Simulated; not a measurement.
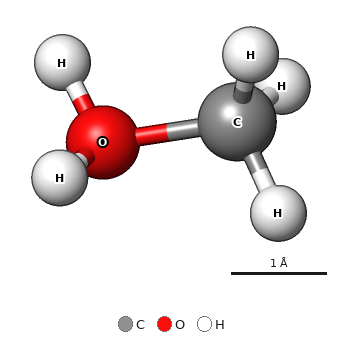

The structure as given in the input (ball-and-stick view, seen at a tilt). Bond lengths as drawn: C–H 1.09 Å, C–O 1.46 Å and H–O 0.98 to 1.00 Å.

# Single-point calculation, with input and output: CH5O (charge +1)

The run: single-point calculation of CH5O, charge +1. Method and program: LC-wPBE/pcseg-1, RKS.

What the program printed
```
Functional definition: LC-wPBE
  name "LC-wPBE"
  parameter omega = 0.4/bohr
  exchange = pbe_x_sr(omega) + exact_x_lr(omega)
  correlation = pbe_c
589 factors; their error is unknown
212 factors; integrals over basis functions are off by at most 9.1e-6 eV
mean field evaluation 1: about -3147.9642 eV, gradient 6.1e1 eV
mean field evaluation 2: about -3149.6082 eV, gradient 5.5e1 eV
mean field evaluation 4: about -3154.5851 eV, gradient 1.3e0 eV
mean field evaluation 8: about -3154.5545 eV, gradient 1.6e-1 eV
mean field -3154.55450062 eV, -115.9277396641 hartree, gradient 1.9e-5 eV, S^2 0.000000; 0 other end points of the search recorded, 0 dependent functions left out
reference -3154.55450063 eV, -115.9277396642 hartree; 9, 9 occupied and 44, 44 virtual orbitals, 589 factors
Total energy: -3154.55450063 eV, -115.9277396642 hartree
```

This output came from the following input.

Input file
```yaml
crystal:
  periodic: [false, false, false]
  atoms:
    - symbol: C
      position_ang: [-0.579200, 1.833560, -0.298250]
    - symbol: O
      position_ang: [0.123240, 1.111790, 0.755260]
    - symbol: H
      position_ang: [-1.559710, 1.374520, -0.412340]
    - symbol: H
      position_ang: [-0.705260, 2.865750, 0.024790]
    - symbol: H
      position_ang: [-0.037700, 1.797180, -1.242460]
    - symbol: H
      position_ang: [1.004250, 1.510020, 0.909880]
    - symbol: H
      position_ang: [0.225040, 0.150420, 0.495790]
basis:
  gaussian: {orbitals: pcseg-1.json}
hamiltonian: {xc: {name: LC-wPBE}}
total_charge: 1
```

Command:
```bash
dft run in.yaml --threads 1 --pin off --max-ram 2610MiB --events-out events.jsonl --progress --plain --runs-dir runs
```

Key numbers

```json
{"quantity": "outcome", "value": "converged"}
{"quantity": "total energy", "value": "−115.927740 hartree"}
{"quantity": "basis functions", "value": "53"}
{"quantity": "SCF solution under orbital rotations", "value": "stable"}
{"quantity": "hardware", "value": "1 thread of Intel Xeon @ 2.70GHz, 189 GiB of memory available, shared host"}
{"quantity": "wall time", "value": "0.88 s"}
{"quantity": "peak memory", "value": "0.092 GiB"}
```
